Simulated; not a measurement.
# Geometry relaxation, with input and output: Hf2SiOF2 (part 1 of 2)

- system: Hf2SiOF2 (P4/mmm, 6 atoms in the cell)
- method: DFT PBE, scalar-relativistic, plane waves, PAW, no spin polarisation

The structure was made by a generator, so it may or may not be a known phase.

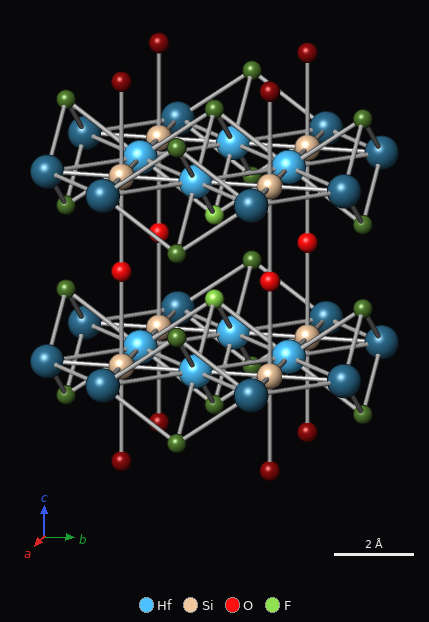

*The input geometry (ball-and-stick view of the cell of the calculation, seen slightly off an axis; neighbours outside the cell are drawn fainter). An atom can appear more than once, as a periodic image.*

Input
```yaml
crystal:
  lattice:
    - [3.90475594, 0.0, 0.0]
    - [0.0, 3.90475594, 0.0]
    - [0.0, 0.0, 5.01245765]
  atoms:
    - { symbol: Hf, position: [0.0, 0.5, 0.0] }
    - { symbol: Hf, position: [0.5, 0.0, 0.0] }
    - { symbol: Si, position: [0.0, 0.0, 0.0] }
    - { symbol: O, position: [0.0, 0.0, 0.5] }
    - { symbol: F, position: [0.5, 0.5, 0.27880001] }
    - { symbol: F, position: [0.5, 0.5, 0.72119999] }
basis:
  ecutwfc: 420
kpoints:
  mp_grid: { grid: [4, 4, 4] }
hamiltonian:
  xc: pbe
scf:
  occupations: { method: gaussian, width: 0.1 }
  lower_state_search: "off"
output:
  forces: true
  stress: true
  eigenvalues: true
relax:
  adjacent_minimum: "off"
  f_tol: 0.04
  max_steps: 70
  cell: { stress_tol: 0.4 }
```

Run as:
```bash
dft run input.yaml --threads 1 --pin off --max-ram 2560MiB --backend cpu --events-out ev --progress --plain --runs-dir out
```

Log
```
Engine: dft, x86_64-unknown-linux-gnu
Pseudopotentials: kind: paw
Pseudopotential: Hf, paw, valence charge 26, recommended cutoff 420 eV (normal), Hf.paw
Pseudopotential: Si, paw, valence charge 4, recommended cutoff 420 eV (normal), Si.paw
Pseudopotential: O, paw, valence charge 6, recommended cutoff 420 eV (normal), O.paw
Pseudopotential: F, paw, valence charge 7, recommended cutoff 420 eV (normal), F.paw
Functional definition: PBE
  parameter kappa = 0.804
  parameter beta = 0.06672455060314922
  exchange = pbe_x(kappa = kappa, mu = beta*pi^2/3)
  correlation = pbe_c(beta = beta)
Crystal: 6 atoms, lattice volume = 76.426 Å³
Basis set: ecut = 420 eV, 1521 PW (Γ), exchange–correlation on 54×54×72 points (8 copies of the dense FFT grid, shifted against one another)
Bands: 46, of which v1, the nominal top of the filled ones, is band 38 counted from 1 (37 counted from 0)
Symmetry: 16 space group operations
Space group: P4/mmm (ITA 123), of the structure as read, at distance tolerance 4.2e-5 Å
k-points: 18 of 64
Non-local potential: Hf, projectors of the file, l = 0: 3, l = 1: 2, l = 2: 2, l = 3: 3
Non-local potential: Si, projectors of the file, l = 0: 2, l = 1: 2, l = 2: 2
Non-local potential: O, projectors of the file, l = 0: 2, l = 1: 2, l = 2: 1
Non-local potential: F, projectors of the file, l = 0: 2, l = 1: 2, l = 2: 1
PAW form: soft (Blöchl's): semilocal exchange-correlation on the pseudo side does not see the compensation charge
PAW one-centre angular grid: Hf, 590 points (default); XC on 64 Gauss nodes
PAW one-centre angular grid: Si, 110 points (default); XC on 64 Gauss nodes
PAW one-centre angular grid: O, 110 points (default); XC on 64 Gauss nodes
PAW one-centre angular grid: F, 110 points (default); XC on 64 Gauss nodes
Initial density: superposition of atomic densities (neutral atoms: chi_scale 0, normalization atom), corrected by the library's trained network
Initial wavefunctions: pseudopotential atomic-orbital guess
Functional: x = pbe(κ = 0.804, μ = 0.2195149727645171), c = pbe(β = 0.06672455060314922)
SCF iter   1: F=—  HF=-34245.966455 eV  |F-HF|=—  |Δ(HF+E_count)|=         —  Δρ=3.03e-2  dr2=8.26e-1  ethr=1.77e-3  ⟨swp⟩=5.9  Hψ=3429  notcnv=0
preconditioner: auto → Resta (q_TF=auto, 2.726 Å⁻¹)  ε∞=5.9  [insulator: Δε(μ)=0.194 eV  Ē_g=16.278 eV  σ=0.100 eV  W_gap=0.60  n_scr=28 (ndim 8)  ℏωp=36.0 eV  f_vac=0.110  D(μ)=0.62/eV (n_scr^D=0)  ε∞_Penn≈5.9]
SCF iter   2: F=—  HF=-34245.931563 eV  |F-HF|=—  |Δ(HF+E_count)|=   3.49e-2  Δρ=3.30e-2  dr2=9.25e-1  ethr=1.09e-3  ⟨swp⟩=2.7  Hψ=1616  notcnv=0  defer=36
preconditioner: auto → LDOS  [insulator: Δε(μ)=0.151 eV  Ē_g=16.362 eV  σ=0.100 eV  W_gap=0.56  n_scr=28 (ndim 8)  ℏωp=36.0 eV  f_vac=0.108  D(μ)=3.09/eV (n_scr^D=28)  ε∞_Penn≈5.9  β→1.0]
SCF iter   3: F=—  HF=-34245.828532 eV  |F-HF|=—  |Δ(HF+E_count)|=   1.03e-1  Δρ=6.77e-3  dr2=3.62e-2  ethr=1.09e-3  ⟨swp⟩=2.1  Hψ=1090  notcnv=0  defer=34
SCF iter   4: F=—  HF=-34245.821075 eV  |F-HF|=—  |Δ(HF+E_count)|=   7.46e-3  Δρ=1.71e-3  dr2=2.70e-3  ethr=4.77e-5  ⟨swp⟩=2.0  Hψ=1311  notcnv=0  defer=34
SCF iter   5: F=—  HF=-34245.820970 eV  |F-HF|=—  |Δ(HF+E_count)|=   1.04e-4  Δρ=3.20e-4  dr2=4.76e-5  ethr=3.55e-6  ⟨swp⟩=2.0  Hψ=877  notcnv=0  defer=34
SCF iter   6: F=—  HF=-34245.820719 eV  |F-HF|=—  |Δ(HF+E_count)|=   2.51e-4  Δρ=1.46e-4  dr2=9.63e-6  ethr=6.26e-8  ⟨swp⟩=2.2  Hψ=1488  notcnv=0  defer=34
SCF iter   7: F=—  HF=-34245.820716 eV  |F-HF|=—  |Δ(HF+E_count)|=   3.80e-6  Δρ=7.93e-5  dr2=2.78e-6  ethr=1.27e-8  ⟨swp⟩=2.0  Hψ=1467  notcnv=0  defer=34
SCF iter   8: F=—  HF=-34245.820716 eV  |F-HF|=—  |Δ(HF+E_count)|=   1.80e-7  Δρ=1.84e-5  dr2=2.28e-7  ethr=3.65e-9  ⟨swp⟩=2.0  Hψ=1260  notcnv=0  defer=34
SCF iter   9: F=-34245.820716 eV  HF=-34245.820716 eV  |F-HF|=9.31e-10  |Δ(HF+E_count)|=   2.29e-8  Δρ=4.44e-6  dr2=7.55e-9  ethr=1.32e-10  ⟨swp⟩=10.6  Hψ=3771  notcnv=0
SCF 1 converged in 9 iterations: F = -34245.820716 eV  dr2 = 7.55e-9
  greatest PAW one-centre occupation: 0.998 electrons in one spin orbital (limit 2), on the Hf atom at site 1 (counted from 0), in its partial waves of l = 3
relax step   1: F+E_penalty+E_count = -34245.82071553 eV  Δ(F+E_penalty+E_count) = +0.000e0 eV  max|allowed force component| = 3.348e0 eV/Å  Δτ_max = 0.0000 Å  P = +75.560 GPa  Ω = 76.426 Å³  (9 SCF iters, dr2 threshold 1.00e-7 eV, accepted)
Crystal: 6 atoms, lattice volume = 82.892 Å³
Basis set: ecut = 420 eV, 1625 PW (Γ), exchange–correlation on 54×54×72 points (8 copies of the dense FFT grid, shifted against one another)
Initial density: handed on by an earlier stage of this run
Initial wavefunctions: those handed on with the density
SCF iter   1: F=—  HF=-34252.105225 eV  |F-HF|=—  |Δ(HF+E_count)|=         —  Δρ=4.83e-2  dr2=3.63e0  ethr=3.10e-3  ⟨swp⟩=7.4  Hψ=3469  notcnv=0
preconditioner: auto → LDOS  [insulator: Δε(μ)=0.194 eV  Ē_g=16.265 eV  σ=0.100 eV  W_gap=0.72  n_scr=28 (ndim 8)  ℏωp=34.6 eV  f_vac=0.130  D(μ)=1.98/eV (n_scr^D=14)  ε∞_Penn≈5.5  β→1.0]
SCF iter   2: F=—  HF=-34257.938230 eV  |F-HF|=—  |Δ(HF+E_count)|=    5.83e0  Δρ=2.45e-1  dr2=8.37e1  ethr=3.10e-3  ⟨swp⟩=4.0  Hψ=1489  notcnv=0  defer=32  recentre
SCF iter   3: F=—  HF=-34251.669538 eV  |F-HF|=—  |Δ(HF+E_count)|=    6.27e0  Δρ=3.37e-2  dr2=1.91e0  ethr=3.10e-3  ⟨swp⟩=3.3  Hψ=1710  notcnv=0  defer=28
SCF iter   4: F=—  HF=-34251.292938 eV  |F-HF|=—  |Δ(HF+E_count)|=   3.77e-1  Δρ=7.54e-3  dr2=1.29e-1  ethr=2.51e-3  ⟨swp⟩=2.0  Hψ=1107  notcnv=0  defer=28
SCF iter   5: F=—  HF=-34251.269730 eV  |F-HF|=—  |Δ(HF+E_count)|=   2.32e-2  Δρ=4.71e-3  dr2=2.85e-2  ethr=1.70e-4  ⟨swp⟩=2.0  Hψ=1260  notcnv=0  defer=28
SCF iter   6: F=—  HF=-34251.268395 eV  |F-HF|=—  |Δ(HF+E_count)|=   1.33e-3  Δρ=2.30e-3  dr2=9.35e-3  ethr=3.75e-5  ⟨swp⟩=2.0  Hψ=1148  notcnv=0  defer=28
SCF iter   7: F=—  HF=-34251.267168 eV  |F-HF|=—  |Δ(HF+E_count)|=   1.23e-3  Δρ=8.14e-4  dr2=1.27e-3  ethr=1.23e-5  ⟨swp⟩=2.6  Hψ=1296  notcnv=0  defer=28
SCF iter   8: F=—  HF=-34251.267005 eV  |F-HF|=—  |Δ(HF+E_count)|=   1.63e-4  Δρ=2.04e-4  dr2=4.16e-5  ethr=1.67e-6  ⟨swp⟩=2.1  Hψ=975  notcnv=0  defer=28
SCF iter   9: F=—  HF=-34251.266421 eV  |F-HF|=—  |Δ(HF+E_count)|=   5.84e-4  Δρ=5.62e-5  dr2=2.51e-6  ethr=5.47e-8  ⟨swp⟩=2.0  Hψ=1443  notcnv=0  defer=28
SCF iter  10: F=-34251.266420 eV  HF=-34251.266421 eV  |F-HF|=6.98e-7  |Δ(HF+E_count)|=   4.14e-7  Δρ=2.67e-5  dr2=4.75e-7  ethr=7.89e-10  ⟨swp⟩=11.2  Hψ=4346  notcnv=0
SCF 2 converged in 10 iterations: F = -34251.266420 eV  dr2 = 4.75e-7
[... from here on the iterations of each SCF are left out, up to the last one ...]
relax step   2: F+E_penalty+E_count = -34251.26642024 eV  Δ(F+E_penalty+E_count) = -5.446e0 eV  max|allowed force component| = 2.854e0 eV/Å  Δτ_max = 0.0575 Å  P = +46.203 GPa  Ω = 82.892 Å³  energy of the carried Pulay correction = -2.105e-2 eV  (10 SCF iters, dr2 threshold 6.00e-7 eV, accepted)
Crystal: 6 atoms, lattice volume = 88.431 Å³
Basis set: ecut = 420 eV, 1697 PW (Γ), exchange–correlation on 54×54×72 points (8 copies of the dense FFT grid, shifted against one another)
preconditioner: auto → LDOS  [metal: Δε(μ)=0.076 eV  Ē_g=16.164 eV  σ=0.100 eV  W_gap=0.39  n_scr=28 (ndim 8)  ℏωp=33.5 eV  f_vac=0.131  D(μ)=2.28/eV (n_scr^D=18)  β→1.0]
SCF 3 converged in 9 iterations: F = -34254.968920 eV  dr2 = 1.05e-7
relax step   3: F+E_penalty+E_count = -34254.96891962 eV  Δ(F+E_penalty+E_count) = -3.702e0 eV  max|allowed force component| = 1.605e0 eV/Å  Δτ_max = 0.0887 Å  P = +25.519 GPa  Ω = 88.431 Å³  energy of the carried Pulay correction = -3.778e-2 eV  (9 SCF iters, dr2 threshold 6.00e-7 eV, accepted)
Crystal: 6 atoms, lattice volume = 92.909 Å³
Basis set: ecut = 420 eV, 1847 PW (Γ), exchange–correlation on 54×54×72 points (8 copies of the dense FFT grid, shifted against one another)
preconditioner: auto → LDOS  [metal: Δε(μ)=0.069 eV  Ē_g=16.022 eV  σ=0.100 eV  W_gap=0.36  n_scr=26 (ndim 8)  ℏωp=32.7 eV  f_vac=0.129  D(μ)=2.23/eV (n_scr^D=18)  β→1.0]
SCF 4 converged in 8 iterations: F = -34256.888329 eV  dr2 = 1.49e-7
relax step   4: F+E_penalty+E_count = -34256.88832920 eV  Δ(F+E_penalty+E_count) = -1.919e0 eV  max|allowed force component| = 5.806e-2 eV/Å  Δτ_max = 0.0685 Å  P = +10.464 GPa  Ω = 92.909 Å³  energy of the carried Pulay correction = -5.051e-2 eV  (8 SCF iters, dr2 threshold 6.00e-7 eV, accepted)
Crystal: 6 atoms, lattice volume = 93.285 Å³
Basis set: ecut = 420 eV, 1839 PW (Γ), exchange–correlation on 54×54×72 points (8 copies of the dense FFT grid, shifted against one another)
preconditioner: auto → LDOS  [metal: Δε(μ)=0.014 eV  Ē_g=15.887 eV  σ=0.100 eV  W_gap=0.08  n_scr=26 (ndim 8)  ℏωp=32.6 eV  f_vac=0.094  D(μ)=4.91/eV (n_scr^D=48)  β→1.0]
SCF 5 converged in 8 iterations: F = -34257.437137 eV  dr2 = 4.84e-7
relax step   5: F+E_penalty+E_count = -34257.43713675 eV  Δ(F+E_penalty+E_count) = -5.488e-1 eV  max|allowed force component| = 1.274e-1 eV/Å  Δτ_max = 0.0267 Å  P = +3.191 GPa  Ω = 93.285 Å³  energy of the carried Pulay correction = -5.154e-2 eV  (8 SCF iters, dr2 threshold 6.00e-7 eV, accepted)
Crystal: 6 atoms, lattice volume = 94.037 Å³
preconditioner: auto → LDOS  [metal: Δε(μ)=0.002 eV  Ē_g=15.831 eV  σ=0.100 eV  W_gap=0.01  n_scr=26 (ndim 8)  ℏωp=32.5 eV  f_vac=0.084  D(μ)=5.36/eV (n_scr^D=56)  β→1.0]
SCF 6 converged in 8 iterations: F = -34257.470141 eV  dr2 = 2.34e-8
relax step   6: F+E_penalty+E_count = -34257.47014124 eV  Δ(F+E_penalty+E_count) = -3.300e-2 eV  max|allowed force component| = 1.115e-1 eV/Å  Δτ_max = 0.0151 Å  P = +0.260 GPa  Ω = 94.037 Å³  energy of the carried Pulay correction = -5.361e-2 eV  (8 SCF iters, dr2 threshold 6.00e-7 eV, accepted)
Crystal: 6 atoms, lattice volume = 94.211 Å³
preconditioner: auto → LDOS  [metal: Δε(μ)=0.030 eV  Ē_g=15.807 eV  σ=0.100 eV  W_gap=0.17  n_scr=26 (ndim 8)  ℏωp=32.5 eV  f_vac=0.081  D(μ)=5.34/eV (n_scr^D=56)  β→1.0]
SCF 7 converged in 5 iterations: F = -34257.470228 eV  dr2 = 3.25e-7
relax step   7: F+E_penalty+E_count = -34257.47022789 eV  Δ(F+E_penalty+E_count) = -8.664e-5 eV  max|allowed force component| = 3.981e-2 eV/Å  Δτ_max = 0.0057 Å  P = -0.027 GPa  Ω = 94.211 Å³  energy of the carried Pulay correction = -5.408e-2 eV  (5 SCF iters, dr2 threshold 6.00e-7 eV, accepted)
Basis set: ecut = 420 eV, 1847 PW (Γ), exchange–correlation on 64×64×60 points (8 copies of the dense FFT grid, shifted against one another)
Initial wavefunctions: pseudopotential atomic-orbital guess (no wavefunctions were taken with the density)
preconditioner: auto → LDOS  [metal: Δε(μ)=0.041 eV  Ē_g=15.806 eV  σ=0.100 eV  W_gap=0.23  n_scr=26 (ndim 8)  ℏωp=32.5 eV  f_vac=0.081  D(μ)=5.23/eV (n_scr^D=48)  β→1.0]
SCF 8 converged in 9 iterations: F = -34258.219759 eV  dr2 = 3.02e-10
relax step   8: F+E_penalty+E_count = -34258.21975907 eV  Δ(F+E_penalty+E_count) = -7.495e-1 eV  max|allowed force component| = 9.133e-2 eV/Å  Δτ_max = 0.0000 Å  P = +8.440 GPa  Ω = 94.211 Å³  stress off target by 1.19e1 GPa  SCF on the basis re-selected at this cell (its energy is not comparable with the rows above)  (9 SCF iters)
basis re-selected at this cell: Δ(F+E_penalty+E_count) = -7.495e-1 eV, ΔP = +8.467 GPa vs the last step (what re-selecting the basis moved, of the pressure what is left beyond the Pulay correction that the steps carried, after the strain that the cell walked since its last selection, with what the two solves' SCF thresholds leave and, on support functions, any second-order correction that the steps lacked; it is no measure of the basis error at this ecutwfc). The dense FFT grid was sized anew with the basis: this SCF ran on 32×32×30 points, the steps before it on 27×27×36, so part of this shift can come from that change (see relax.cell in the input reference). This SCF's stress stands 1.19e1 GPa from its target on what of the cell is left free (relax.cell.stress_tol is 4.00e-1 GPa) and its largest allowed force component is 9.13e-2 eV/Å (relax.f_tol is 4.00e-2 eV/Å): not within both, so this SCF does not close the relaxation
Crystal: 6 atoms, lattice volume = 101.028 Å³
Basis set: ecut = 420 eV, 1995 PW (Γ), exchange–correlation on 64×64×60 points (8 copies of the dense FFT grid, shifted against one another)
preconditioner: auto → LDOS  [metal: Δε(μ)=0.021 eV  Ē_g=15.628 eV  σ=0.100 eV  W_gap=0.12  n_scr=26 (ndim 8)  ℏωp=31.3 eV  f_vac=0.100  D(μ)=6.75/eV (n_scr^D=80)  β→1.0]
SCF 9 converged in 9 iterations: F = -34258.436615 eV  dr2 = 3.91e-7
relax step   9: F+E_penalty+E_count = -34258.43661487 eV  Δ(F+E_penalty+E_count) = -2.169e-1 eV  max|allowed force component| = 1.084e-1 eV/Å  Δτ_max = 0.0044 Å  P = +0.571 GPa  Ω = 101.028 Å³  energy of the carried Pulay correction = -2.309e-2 eV  (9 SCF iters, dr2 threshold 6.00e-7 eV, accepted)
Crystal: 6 atoms, lattice volume = 101.724 Å³
preconditioner: auto → LDOS  [metal: Δε(μ)=0.037 eV  Ē_g=11.948 eV  σ=0.100 eV  W_gap=0.20  n_scr=30 (ndim 8)  ℏωp=28.5 eV  f_vac=0.068  D(μ)=7.25/eV (n_scr^D=80)  β→1.0]
SCF 10 converged in 8 iterations: F = -34258.451480 eV  dr2 = 2.28e-7
relax step  10: F+E_penalty+E_count = -34258.45148013 eV  Δ(F+E_penalty+E_count) = -1.487e-2 eV  max|allowed force component| = 8.306e-2 eV/Å  Δτ_max = 0.0011 Å  P = -0.908 GPa  Ω = 101.724 Å³  energy of the carried Pulay correction = -2.608e-2 eV  (8 SCF iters, dr2 threshold 6.00e-7 eV, accepted)
Crystal: 6 atoms, lattice volume = 100.812 Å³
Basis set: ecut = 420 eV, 1963 PW (Γ), exchange–correlation on 64×64×60 points (8 copies of the dense FFT grid, shifted against one another)
preconditioner: auto → LDOS  [metal: Δε(μ)=0.031 eV  Ē_g=11.905 eV  σ=0.100 eV  W_gap=0.17  n_scr=30 (ndim 8)  ℏωp=28.6 eV  f_vac=0.061  D(μ)=6.11/eV (n_scr^D=72)  β→1.0]
SCF 11 converged in 7 iterations: F = -34258.459282 eV  dr2 = 1.29e-7
relax step  11: F+E_penalty+E_count = -34258.45928161 eV  Δ(F+E_penalty+E_count) = -7.801e-3 eV  max|allowed force component| = 3.784e-3 eV/Å  Δτ_max = 0.0030 Å  P = -0.014 GPa  Ω = 100.812 Å³  energy of the carried Pulay correction = -2.195e-2 eV  (7 SCF iters, dr2 threshold 6.00e-7 eV, accepted)
Basis set: ecut = 420 eV, 1963 PW (Γ), exchange–correlation on 72×72×60 points (8 copies of the dense FFT grid, shifted against one another)
iter 1 solved again at ethr=2.99e-7 eV; its pass at ethr=3.10e-3 eV (dr2=2.27e-4 eV) is discarded
SCF iter   1: F=—  HF=-34258.487279 eV  |F-HF|=—  |Δ(HF+E_count)|=         —  Δρ=8.07e-4  dr2=1.11e-4  ethr=2.99e-7  ⟨swp⟩=3.1  Hψ=4899  notcnv=0
preconditioner: auto → LDOS  [metal: Δε(μ)=0.006 eV  Ē_g=11.923 eV  σ=0.100 eV  W_gap=0.03  n_scr=30 (ndim 8)  ℏωp=28.6 eV  f_vac=0.063  D(μ)=6.45/eV (n_scr^D=72)  β→1.0]
SCF iter   2: F=—  HF=-34258.487923 eV  |F-HF|=—  |Δ(HF+E_count)|=   6.44e-4  Δρ=3.57e-4  dr2=6.77e-5  ethr=1.46e-7  ⟨swp⟩=2.0  Hψ=1371  notcnv=0
SCF iter   3: F=—  HF=-34258.487275 eV  |F-HF|=—  |Δ(HF+E_count)|=   6.47e-4  Δρ=4.72e-5  dr2=1.21e-6  ethr=8.90e-8  ⟨swp⟩=2.0  Hψ=1335  notcnv=0
SCF iter   4: F=—  HF=-34258.487268 eV  |F-HF|=—  |Δ(HF+E_count)|=   7.35e-6  Δρ=2.28e-5  dr2=4.22e-7  ethr=1.59e-9  ⟨swp⟩=2.2  Hψ=1540  notcnv=0
SCF iter   5: F=—  HF=-34258.487267 eV  |F-HF|=—  |Δ(HF+E_count)|=   3.95e-7  Δρ=1.03e-5  dr2=1.13e-7  ethr=5.55e-10  ⟨swp⟩=2.0  Hψ=1499  notcnv=0
SCF iter   6: F=—  HF=-34258.487267 eV  |F-HF|=—  |Δ(HF+E_count)|=   4.80e-8  Δρ=4.02e-6  dr2=1.75e-8  ethr=1.49e-10  ⟨swp⟩=2.2  Hψ=1415  notcnv=0
SCF iter   7: F=-34258.487267 eV  HF=-34258.487267 eV  |F-HF|=7.79e-10  |Δ(HF+E_count)|=   5.76e-9  Δρ=9.69e-7  dr2=1.31e-9  ethr=5.05e-12  ⟨swp⟩=4.4  Hψ=2999  notcnv=0
SCF 12 converged in 7 iterations: F = -34258.487267 eV  dr2 = 1.31e-9
relax step  12: F+E_penalty+E_count = -34258.48726723 eV  Δ(F+E_penalty+E_count) = -2.799e-2 eV  max|allowed force component| = 6.232e-3 eV/Å  Δτ_max = 0.0000 Å  P = +0.143 GPa  Ω = 100.812 Å³  stress off target by 2.59e-1 GPa  SCF on the basis re-selected at this cell (its energy is not comparable with the rows above)  (7 SCF iters)
```

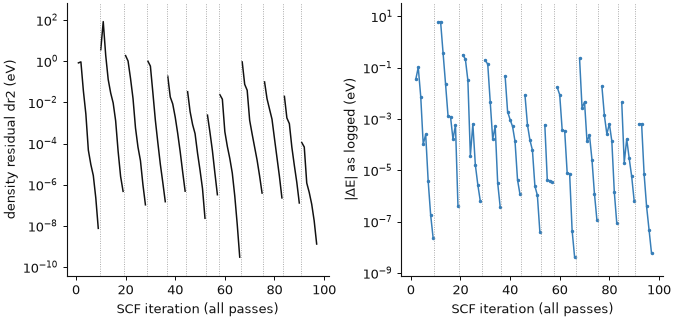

*Convergence of the self-consistent field: density residual dr2 and size of the energy change against the SCF iteration. The dotted lines part the SCF passes of the relaxation: geometry steps, rejected trials and re-solves on a re-selected basis.*

The 12 passes take 5 to 10 iterations each, 97 in all.

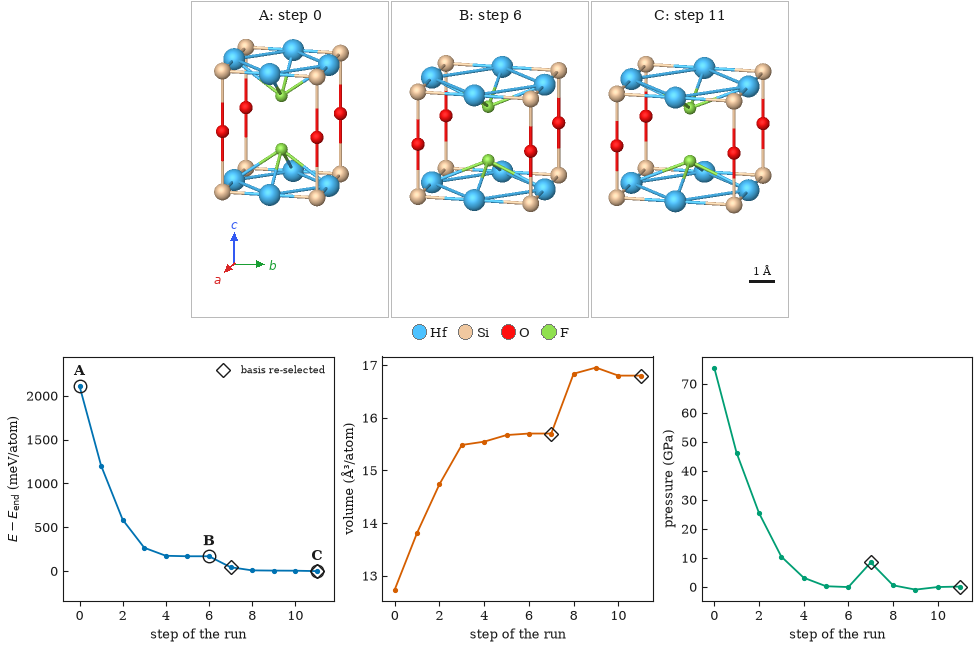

*Frames of the relaxation (ball-and-stick view of the cell of the calculation, seen slightly off an axis) above the curves, on which the letters mark them (the first geometry is step 0 here and step 1 in the log).*

Cost: the PBE cell relaxation behind this (6 atoms in its input) took 2.6 min of wall time on one thread of Intel Xeon at 2.5 GHz (Skylake/Cascade Lake), with a peak memory of 0.45 GiB. The host was shared with other jobs. The program was a development build.
